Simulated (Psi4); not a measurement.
**BCl2 (charge +1): single-point calculation**

The run: single-point calculation of BCl2, charge +1. Method and program: MP2/def2-TZVP, RHF (Psi4 1.11).

The geometry is that of the parent species in another charge or spin state. The geometry comes from this level: PBE0-D4/def2-TZVP.

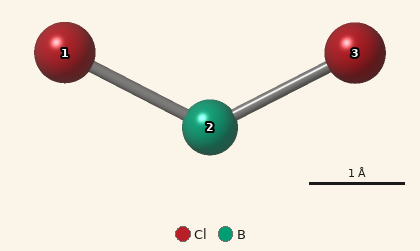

Figure 1. The input geometry (ball-and-stick view, seen on its broad side; atoms are numbered from 1 in the order of the input).

### Input file (input.json)
```
{
 "schema_name": "qcschema_input",
 "schema_version": 1,
 "molecule": {
  "schema_name": "qcschema_molecule",
  "schema_version": 2,
  "symbols": ["Cl", "B", "Cl"],
  "geometry": [0.70203326, -2.88296618, 0.05669178, -0.87664395, -0.09505322, -0.48547064, 0.15401268, 2.85556515, 0.40383447],
  "molecular_charge": 1,
  "molecular_multiplicity": 1,
  "fix_symmetry": "c1"
 },
 "driver": "energy",
 "model": {
  "method": "mp2",
  "basis": "def2-TZVP"
 },
 "keywords": {
  "puream": true,
  "e_convergence": 1e-09,
  "d_convergence": 1e-08,
  "scf_type": "pk",
  "num_frozen_docc": 11,
  "mp2_type": "conv"
 }
}
```

Machine: 1 thread of Intel Xeon @ 2.50GHz (Skylake/Cascade Lake), 160 GiB of memory available, shared host.

Launched with:
```bash
psi4 --qcschema input.json -n 1 --memory 1600MB
```

### The program's output
```
Psi4 1.11 release

   => Loading Basis Set <=

    Name: DEF2-TZVP
    Role: ORBITAL
    Keyword: BASIS

         ---------------------------------------------------------
                                   SCF
                              RHF Reference
                        1 Threads,   1525 MiB Core
         ---------------------------------------------------------

  ==> Geometry <==

    Molecular point group: c1
    Full point group: Cs

    Geometry (in Bohr), charge = 1, multiplicity = 1:

       Center              X                  Y                   Z               Mass
    ------------   -----------------  -----------------  -----------------  -----------------
         CL           0.360668571795    -2.872081609373    -0.000000000000    34.968852682000
         B           -1.285687085188    -0.070629566898     0.000000000000    11.009305360000
         CL           0.044106553284     2.894318040075     0.000000000000    34.968852682000

  Running in c1 symmetry.

  Rotational constants: A =      2.84948  B =      0.10323  C =      0.09963 [cm^-1]
  Rotational constants: A =  85425.26624  B =   3094.90398  C =   2986.69779 [MHz]
  Nuclear repulsion =  102.359078380213518

  Charge       = 1
  Multiplicity = 1
  Electrons    = 38
  Nalpha       = 19
  Nbeta        = 19

  ==> Algorithm <==

  SCF Algorithm Type is PK.
  DIIS enabled.
  MOM disabled.
  Fractional occupation disabled.
  Guess Type is SAD.
  Energy threshold   = 1.00e-09
  Density threshold  = 1.00e-08
  Integral threshold = 1.00e-12

  ==> Primary Basis <==

  Basis Set: DEF2-TZVP
    Blend: DEF2-TZVP
    Number of shells: 37
    Number of basis functions: 105
    Number of Cartesian functions: 120
    Spherical Harmonics?: true
    Max angular momentum: 3

  ==> Integral Setup <==

  Using in-core PK algorithm.
   Calculation information:
      Number of atoms:                   3
      Number of AO shells:              37
      Number of primitives:             74
      Number of atomic orbitals:       120
      Number of basis functions:       105

      Integral cutoff                 1.00e-12
      Number of threads:                 1

  Performing in-core PK
  Using 30974790 doubles for integral storage.
  We computed 216812 shell quartets total.
  Whereas there are 247456 unique shell quartets.

  ==> DiskJK: Disk-Based J/K Matrices <==

    J tasked:                  Yes
    K tasked:                  Yes
    wK tasked:                  No
    Memory [MiB]:             1144
    Schwarz Cutoff:          1E-12

  Minimum eigenvalue in the overlap matrix is 1.6940846889E-03.
  Reciprocal condition number of the overlap matrix is 3.6218711419E-04.
    Using symmetric orthogonalization.

  ==> Pre-Iterations <==

  SCF Guess: Superposition of Atomic Densities via on-the-fly atomic UHF (no occupation information).

   -------------------------
    Irrep   Nso     Nmo
   -------------------------
     A        105     105
   -------------------------
    Total     105     105
   -------------------------

  ==> Iterations <==

                        Total Energy        Delta E     RMS |[F,P]|

   @RHF iter SAD:  -943.40210169687612   -9.43402e+02   0.00000e+00
   @RHF iter   1:  -943.34257790975971    5.95238e-02   3.15898e-03 ADIIS/DIIS
   @RHF iter   2:  -943.38684815733143   -4.42702e-02   2.07378e-03 ADIIS/DIIS
   @RHF iter   3:  -943.41198098081793   -2.51328e-02   3.18144e-04 ADIIS/DIIS
   @RHF iter   4:  -943.41313090306130   -1.14992e-03   9.97332e-05 DIIS
   @RHF iter   5:  -943.41334434824637   -2.13445e-04   2.43293e-05 DIIS
   @RHF iter   6:  -943.41335755052478   -1.32023e-05   6.66619e-06 DIIS
   @RHF iter   7:  -943.41335822733038   -6.76806e-07   1.34413e-06 DIIS
   @RHF iter   8:  -943.41335825471253   -2.73822e-08   3.16980e-07 DIIS
   @RHF iter   9:  -943.41335825651049   -1.79796e-09   9.32686e-08 DIIS
   @RHF iter  10:  -943.41335825668409   -1.73600e-10   2.99035e-08 DIIS
   @RHF iter  11:  -943.41335825670774   -2.36469e-11   7.82625e-09 DIIS
  Energy and wave function converged.

  ==> Post-Iterations <==

    Orbital Energies [Eh]
    ---------------------

    Doubly Occupied:

       1A   -105.134145     2A   -105.134137     3A    -10.859709
       4A    -10.859693     5A     -8.326056     6A     -8.326047
       7A     -8.324605     8A     -8.324595     9A     -8.324588
      10A     -8.324579    11A     -8.086217    12A     -1.415271
      13A     -1.375294    14A     -0.937039    15A     -0.847974
      16A     -0.782539    17A     -0.782536    18A     -0.725022
      19A     -0.714561

    Virtual:

      20A     -0.274029    21A     -0.185799    22A     -0.044359
      23A     -0.018730    24A     -0.006723    25A      0.016330
      26A      0.022006    27A      0.049715    28A      0.174149
      29A      0.178041    30A      0.214877    31A      0.215897
      32A      0.225157    33A      0.292024    34A      0.304629
      35A      0.308914    36A      0.339132    37A      0.368530
      38A      0.406203    39A      0.420270    40A      0.451560
      41A      0.514595    42A      0.526313    43A      0.602609
      44A      0.631557    45A      0.656769    46A      0.697444
      47A      0.748799    48A      0.756830    49A      0.854683
      50A      0.873547    51A      0.960254    52A      0.964311
      53A      1.036658    54A      1.063778    55A      1.547399
      56A      1.567908    57A      1.569041    58A      1.641057
      59A      1.648227    60A      1.685813    61A      1.729216
      62A      1.797958    63A      1.810497    64A      1.815149
      65A      1.849837    66A      1.852333    67A      1.856778
      68A      1.869968    69A      1.877282    70A      1.894139
      71A      1.980070    72A      1.987111    73A      2.066060
      74A      2.066972    75A      2.137594    76A      2.141625
      77A      2.146945    78A      2.158777    79A      2.193615
      80A      2.282729    81A      2.293522    82A      2.300799
      83A      2.309327    84A      2.323684    85A      2.355973
      86A      2.482544    87A      2.491313    88A      2.503848
      89A      2.621075    90A      2.681756    91A      2.961135
      92A      2.983078    93A      3.013000    94A      3.170958
      95A      3.343497    96A      3.373344    97A     11.214062
      98A     11.229986    99A     11.242946   100A     11.276278
     101A     11.660168   102A     11.743473   103A     14.462545
     104A     25.365960   105A     25.543037

    Final Occupation by Irrep:
              A
    DOCC [    19 ]
    NA   [    19 ]
    NB   [    19 ]

  @RHF Final Energy:  -943.41335825670774

   => Energetics <=

    Nuclear Repulsion Energy =            102.3590783802135178
    One-Electron Energy =               -1496.3356595319380631
    Two-Electron Energy =                 450.5632228950167928
    Total Energy =                       -943.4133582567077383

Computation Completed

Properties will be evaluated at   0.000000,   0.000000,   0.000000 [a0]

Properties computed using the SCF density matrix

 Multipole Moments:

 ------------------------------------------------------------------------------------
     Multipole            Electronic (a.u.)      Nuclear  (a.u.)        Total (a.u.)
 ------------------------------------------------------------------------------------

 L = 1.  Multiply by 2.5417464519 to convert [e a0] to [Debye]
 Dipole X            :         -1.3264610            0.4527417           -0.8737193
 Dipole Y            :         -0.0729578            0.0248715           -0.0480863
 Dipole Z            :         -0.0000000           -0.0000000           -0.0000000
 Magnitude           :                                                    0.8750415

 ------------------------------------------------------------------------------------

	total time  =          3 seconds =       0.05 minutes
 MINTS: Wrapper to libmints.

   Calculation information:
      Number of threads:                 1
      Number of atoms:                   3
      Number of AO shells:              37
      Number of SO shells:              37
      Number of primitives:             74
      Number of atomic orbitals:       120
      Number of basis functions:       105

      Number of irreps:                  1
      Integral cutoff                 1.00e-12
      Number of functions per irrep: [ 105 ]

 OEINTS: Overlap, kinetic, potential, dipole, and quadrupole integrals
         stored in file 35.

      Computing two-electron integrals...done
      Computed 6900925 non-zero two-electron integrals.
        Stored in file 33.

  Module OCC Options:
  ----------------------------------------------------------------------------
  ACTIVE                        => (empty)
  BASIS_RELATIVISTIC            => (empty)
  BENCH                         => (empty)
  CACHELEVEL                    => (empty)
  CCL_ENERGY                    => (empty)
  CC_MAXITER                    => (empty)
  CC_TYPE                       => (empty)
  CEPA_OS_SCALE                 => (empty)
  CEPA_SOS_SCALE                => (empty)
  CEPA_SS_SCALE                 => (empty)
  CEPA_TYPE                     => (empty)
  CI_TYPE                       => (empty)
  CUBEPROP_BASIS_FUNCTIONS      => (empty)
  CUBEPROP_FILEPATH             => (empty)
  CUBEPROP_ISOCONTOUR_THRESHOLD => (empty)
  CUBEPROP_ORBITALS             => (empty)
  CUBEPROP_TASKS                => (empty)
  CUBIC_BASIS_TOLERANCE         => (empty)
  CUBIC_BLOCK_MAX_POINTS        => (empty)
  CUBIC_GRID_OVERAGE            => (empty)
  CUBIC_GRID_SPACING            => (empty)
  CUTOFF                        => (empty)
  DDX                           => (empty)
  DEBUG                         => (empty)
  DERTYPE                       => (empty)
  DF_BASIS_CC                   => (empty)
  DIE_IF_NOT_CONVERGED          => (empty)
  DIIS_MAX_VECS                 => (empty)
  DIIS_MIN_VECS                 => (empty)
  DKH_ORDER                     => (empty)
  DOCC                          => (empty)
  DO_DIIS                       => (empty)
  DO_LEVEL_SHIFT                => (empty)
  DO_SCS                        => (empty)
  DO_SOS                        => (empty)
  E3_SCALE                      => (empty)
  EA_POLES                      => (empty)
  EKT_EA                        => (empty)
  EKT_IP                        => (empty)
  EP_EA_POLES                   => (empty)
  EP_IP_POLES                   => (empty)
  EP_MAXITER                    => (empty)
  EXTERNAL_POTENTIAL_SYMMETRY   => (empty)
  E_CONVERGENCE                 => 1e-09           !
  FREEZE_CORE                   => (empty)
  FREEZE_CORE_POLICY            => (empty)
  FROZEN_DOCC                   => (empty)
  FROZEN_UOCC                   => (empty)
  INTEGRAL_PACKAGE              => (empty)
  IP_POLES                      => (empty)
  LEVEL_SHIFT                   => (empty)
  LITERAL_CFOUR                 => (empty)
  LS_THC_BASIS_TOLERANCE        => (empty)
  LS_THC_DF                     => (empty)
  LS_THC_PRUNING_SCHEME         => (empty)
  LS_THC_RADIAL_POINTS          => (empty)
  LS_THC_SPHERICAL_POINTS       => (empty)
  LS_THC_S_EPSILON              => (empty)
  LS_THC_WEIGHTS_TOLERANCE      => (empty)
  MAT_NUM_COLUMN_PRINT          => (empty)
  MAX_MOGRAD_CONVERGENCE        => (empty)
  MAX_RADIAL_MOMENT             => (empty)
  MBIS_D_CONVERGENCE            => (empty)
  MBIS_MAXITER                  => (empty)
  MBIS_PRUNING_SCHEME           => (empty)
  MBIS_RADIAL_POINTS            => (empty)
  MBIS_SPHERICAL_POINTS         => (empty)
  MOGRAD_DAMPING                => (empty)
  MOLDEN_WITH_VIRTUAL           => (empty)
  MO_MAXITER                    => (empty)
  MO_READ                       => (empty)
  MO_STEP_MAX                   => (empty)
  MO_WRITE                      => (empty)
  MP2_OS_SCALE                  => (empty)
  MP2_SOS_SCALE                 => (empty)
  MP2_SOS_SCALE2                => (empty)
  MP2_SS_SCALE                  => (empty)
  MP2_TYPE                      => CONV            !
  MP_TYPE                       => (empty)
  NAT_ORBS                      => (empty)
  NUM_FROZEN_DOCC               => 11              !
  NUM_FROZEN_UOCC               => (empty)
  NUM_GPUS                      => (empty)
  OCC_ORBS_PRINT                => (empty)
  OEPROP                        => (empty)
  OPT_METHOD                    => (empty)
  ORBITAL_OPTIMIZER_PACKAGE     => (empty)
  ORB_OPT                       => FALSE           !
  ORB_RESP_SOLVER               => (empty)
  ORTH_TYPE                     => (empty)
  OS_SCALE                      => (empty)
  PARENT_SYMMETRY               => (empty)
  PCG_BETA_TYPE                 => (empty)
  PCG_CONVERGENCE               => (empty)
  PCG_MAXITER                   => (empty)
  PCM                           => (empty)
  PE                            => (empty)
  PRINT                         => (empty)
  PRINT_NOONS                   => (empty)
  PROPERTIES                    => (empty)
  PROPERTIES_ORIGIN             => (empty)
  PUREAM                        => TRUE            !
  QC_MODULE                     => (empty)
  RAS1                          => (empty)
  RAS2                          => (empty)
  RAS3                          => (empty)
  RAS4                          => (empty)
  RELATIVISTIC                  => (empty)
  RELAXED                       => (empty)
  REMP_A                        => (empty)
  RESTRICTED_DOCC               => (empty)
  RESTRICTED_UOCC               => (empty)
  RMS_MOGRAD_CONVERGENCE        => (empty)
  R_CONVERGENCE                 => (empty)
  SCF_TYPE                      => PK              !
  SCREENING                     => (empty)
  SCS_TYPE                      => (empty)
  SOCC                          => (empty)
  SOS_TYPE                      => (empty)
  SPIN_SCALE_TYPE               => NONE            !
  SS_SCALE                      => (empty)
  SYMMETRIZE                    => (empty)
  TPDM_ABCD_TYPE                => (empty)
  WFN                           => (empty)
  WFN_TYPE                      => OMP2            !
  WRITER_FILE_LABEL             => (empty)
  ZORA_BASIS_TOLERANCE          => (empty)
  ZORA_NR_DEBUG                 => (empty)
  ZORA_PRUNING_SCHEME           => (empty)
  ZORA_RADIAL_POINTS            => (empty)
  ZORA_SPHERICAL_POINTS         => (empty)

 ==============================================================================
 ==============================================================================
 ==============================================================================

                             MP2

 ==============================================================================
 ==============================================================================
 ==============================================================================

	MO spaces per irreps...

	IRREP   FC    OCC   VIR  FV
	==============================
	   A    11     8    86    0
	==============================

	Memory is   1600 MB
	Cost of iabc is     88 MB
	Cost of abcd is    416 MB
	Switching to the incore algorithm for iabc..
	Switching to the incore algorithm for abcd..

	Computing MP2 energy using SCF MOs (Canonical MP2)...
	==============================================================================
	Nuclear Repulsion Energy (a.u.)    :   102.35907838021352
	SCF Energy (a.u.)                  :  -943.41335825670774
	REF Energy (a.u.)                  :  -943.41335825670774
	Alpha-Alpha Contribution (a.u.)    :    -0.05639636834435
	Alpha-Beta Contribution (a.u.)     :    -0.33160108788251
	Beta-Beta Contribution (a.u.)      :    -0.05639636834435
	Scaled_SS Correlation Energy (a.u.):    -0.03759757889623
	Scaled_OS Correlation Energy (a.u.):    -0.39792130545901
	SCS-MP2 Total Energy (a.u.)        :  -943.84887714106310
	SOS-MP2 Total Energy (a.u.)        :  -943.81127956216676
	SCSN-MP2 Total Energy (a.u.)       :  -943.61187347327984
	SCS-MP2-VDW Total Energy (a.u.)    :  -943.89420401754171
	SOS-PI-MP2 Total Energy (a.u.)     :  -943.87759977974326
	MP2 Correlation Energy (a.u.)      :    -0.44439382457122
	MP2 Total Energy (a.u.)            :  -943.85775208127893
	==============================================================================

	total time  =          2 seconds =       0.03 minutes

    Psi4 run time: 0:00:06.71
```

### File result.json
```
{
 "driver": "energy",
 "model": {
  "method": "mp2",
  "basis": "def2-TZVP"
 },
 "success": true,
 "return_result": -943.8577520812789,
 "properties": {
  "calcinfo_nbasis": 105,
  "calcinfo_nmo": 105,
  "calcinfo_nalpha": 19,
  "calcinfo_nbeta": 19,
  "calcinfo_natom": 3,
  "nuclear_repulsion_energy": 102.35907838021352,
  "return_energy": -943.8577520812789,
  "scf_one_electron_energy": -1496.335659531938,
  "scf_two_electron_energy": 450.5632228950168,
  "scf_dipole_moment": [-0.8737192709326003, -0.04808630626071375, -2.5698345248574767e-15],
  "scf_total_energy": -943.4133582567077,
  "scf_iterations": 11,
  "mp2_same_spin_correlation_energy": -0.11279273668870439,
  "mp2_opposite_spin_correlation_energy": -0.331601087882512,
  "mp2_singles_energy": 0.0,
  "mp2_doubles_energy": -0.4443938245712164,
  "mp2_correlation_energy": -0.44439382457119336,
  "mp2_total_energy": -943.8577520812789
 }
}
```

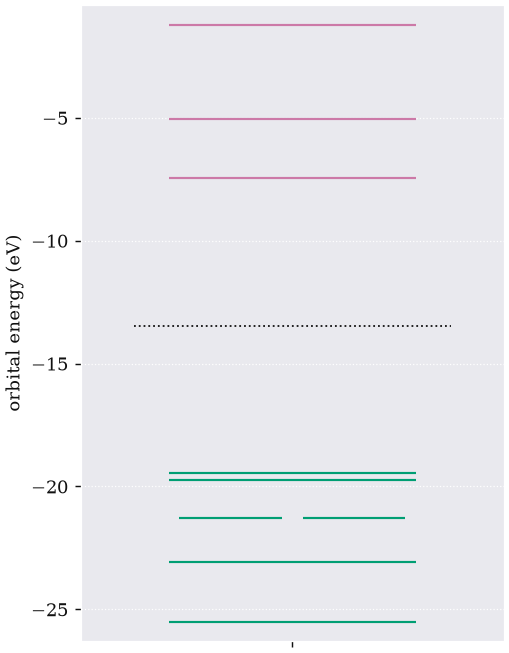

Figure 2. Orbital energies near the frontier (SCF reference); the dotted line parts filled from empty levels, and levels within 0.02 eV of each other stand side by side. Highest filled −19.44 eV, lowest empty −7.46 eV, 11.98 eV apart.

### Summary

- outcome: converged
- total energy: −943.857752 hartree
- SCF energy: −943.413358 hartree
- MP2 energy: −943.857752 hartree
- correlation energy: −0.444394 hartree
- basis functions: 105
- HOMO of the SCF reference: −19.44 eV
- LUMO of the SCF reference: −7.46 eV
- wall time: 8.1 s
- peak memory: 0.69 GiB
